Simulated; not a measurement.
# ZnS(110) seen layer by layer

A slab of ZnS (space group F4̄3m) with (110) faces, 7 atomic planes thick (a = 3.825 Å and b = 5.409 Å in the plane). The left map weighs each state by its share in the outer layers of one face and the vacuum above them, the right one by its share in a slice in the middle. Taken from a PBEsol calculation by the program (a plane-wave cutoff of 420 eV and 8 × 6 × 1 k-points). Zero is the highest filled state on the path.

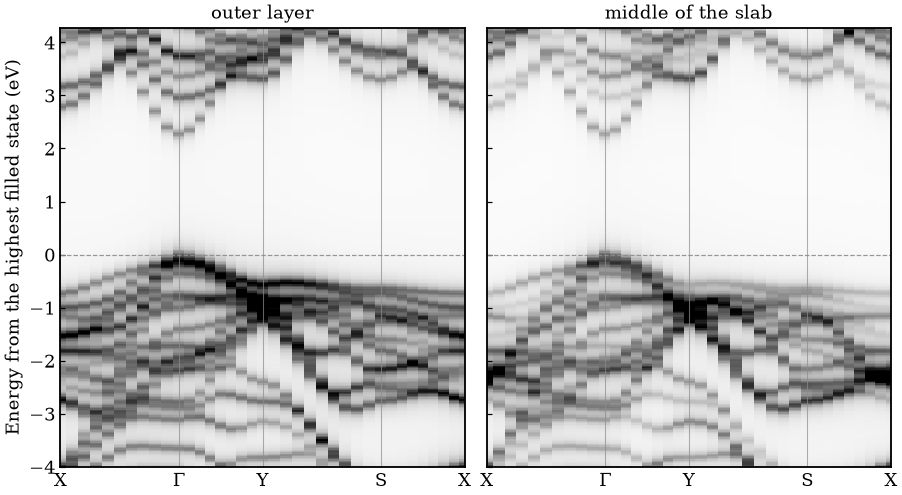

The most surface-bound level at the labelled points is the one at −1.56 eV at X, with 95 % of its weight in the two outer regions.

| point | energy (eV) | weight in the two outer regions (%) | weight in the middle region (%) |
| --- | --- | --- | --- |
| X | −1.56 | 95 | 5 |
| X | −1.51 | 90 | 10 |

That is how surface states and resonances show up in a slab. With only 7 planes, though, a film level with a node in the middle can look much the same. For comparison, half of all levels shown have more than 59 % of their weight in the outer regions and more than 41 % in the middle one. In a film of 7 planes other surface states can reach the middle too and so miss this list.

For this picture levels are drawn 140 meV wide (full width at half height), and joined by number between the computed points, so a crossing can look like a narrow gap; dark means much weight. Each panel has its own colour scale. Spin–orbit coupling is left out.

Cost of the run (SCF, states at listed k-points and DOS, PBEsol, ZnS, 14 atoms, k-mesh 8×6×1, cutoff 420 eV): 4.8 min of wall time on 4 threads of AMD EPYC (Zen 3), shared host.
